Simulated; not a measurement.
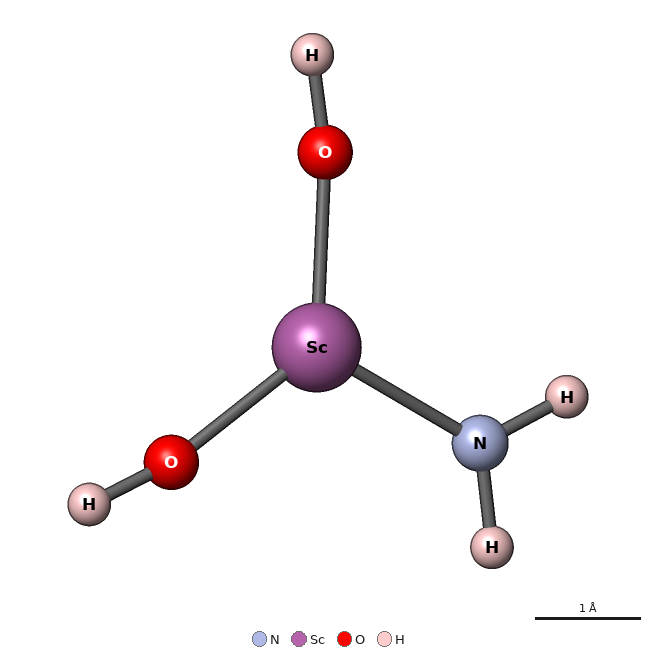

The picture shows the input geometry.

The calculation was set up as follows.

```yaml
crystal:
  periodic: [false, false, false]
  atoms:
    - {symbol: N, position_ang: [-0.737988, 1.410868, -0.440180]}
    - {symbol: Sc, position_ang: [0.149461, -0.285688, 0.088807]}
    - {symbol: O, position_ang: [1.998007, -0.384584, -0.206852]}
    - {symbol: O, position_ang: [-0.956018, -1.607039, 0.827832]}
    - {symbol: H, position_ang: [-0.287588, 2.218582, -0.850809]}
    - {symbol: H, position_ang: [-1.722722, 1.624543, -0.347831]}
    - {symbol: H, position_ang: [2.921291, -0.601975, -0.285857]}
    - {symbol: H, position_ang: [-1.364443, -2.374717, 1.214881]}
basis:
  gaussian: {orbitals: def2-SVP}
magnetization: {spin_polarized: true, initial_magnetization: 0}
hamiltonian: {xc: {name: revPBE}}
md: {timestep: 1 fs, n_steps: 30, ensemble: nvt_langevin, temperature: 700, initial_velocities: maxwell_boltzmann, friction: 0.01, seed: 333}
```

It was started with:

```sh
dft run in.yaml --threads 4 --pin off --events-out ev --progress --plain --max-ram 10444MiB
```

What the program printed (its end):

```
mean field -26341.50579720 eV, -968.0324831332 hartree, gradient 1.9e-5 eV, S^2 0.000000; 0 other end points of the search recorded, 0 dependent functions left out
the calculation of the forces begins
reference -26341.50593213 eV, -968.0324880919 hartree; 24, 24 occupied and 69, 69 virtual orbitals, 1072 factors
md step    29: t =    29.00 fs  T =   249.5 K  F+E_penalty+E_count = -26341.50579720 eV  E_kin = 0.258047 eV  (32 SCF iters)
these checks for a lower state are left out or cut short: starts, cluster_reference, orbital_swaps, neighbouring_geometries, increment
1072 factors; their error is unknown
mean field -26341.58309470 eV, -968.0353237638 hartree, gradient 1.8e-5 eV, S^2 0.000000; 0 other end points of the search recorded, 0 dependent functions left out
the calculation of the forces begins
reference -26341.58323009 eV, -968.0353287395 hartree; 24, 24 occupied and 69, 69 virtual orbitals, 1072 factors
1072 factors; their error is unknown
mean field -26341.58309470 eV, -968.0353237638 hartree, gradient 1.8e-5 eV, S^2 0.000000; 1 other end points of the search recorded, 0 dependent functions left out
the calculation of the forces begins
reference -26341.58323009 eV, -968.0353287395 hartree; 24, 24 occupied and 69, 69 virtual orbitals, 1072 factors
md step    30: t =    30.00 fs  T =   317.7 K  F+E_penalty+E_count = -26341.58309470 eV  E_kin = 0.328515 eV  (24 SCF iters)
Total energy: -26341.58323009 eV, -968.0353287395 hartree
Atom 0 at    -0.809192     1.392113    -0.496459 Å, force    -0.307333    -0.738489     0.974925 eV/Å
Atom 1 at     0.143577    -0.250828     0.047080 Å, force     0.597341    -0.505531     0.385778 eV/Å
Atom 2 at     2.035355    -0.487935    -0.297437 Å, force     0.541579    -0.555072    -1.198796 eV/Å
Atom 3 at    -0.917049    -1.570344     0.922130 Å, force    -0.640512     0.083597     0.113615 eV/Å
Atom 4 at    -0.292848     1.716414    -1.293070 Å, force     0.349816     1.088031    -0.973580 eV/Å
Atom 5 at    -1.490912     2.077206    -0.158305 Å, force     0.036885     0.064545    -0.332742 eV/Å
Atom 6 at     2.780378    -0.846007    -0.877776 Å, force    -1.302252     0.641086     1.152762 eV/Å
Atom 7 at    -1.879929    -1.531509     1.137408 Å, force     0.724477    -0.078167    -0.121961 eV/Å
Dipole moment:    -0.148332     0.201573    -0.223624 e Å
```

Self-consistency was reached.

Time and hardware: the calculation behind this (8 atoms in its input) took 48 s of wall time on 4 threads of Arm Neoverse V2. The host was shared with other jobs. The program was a development build.
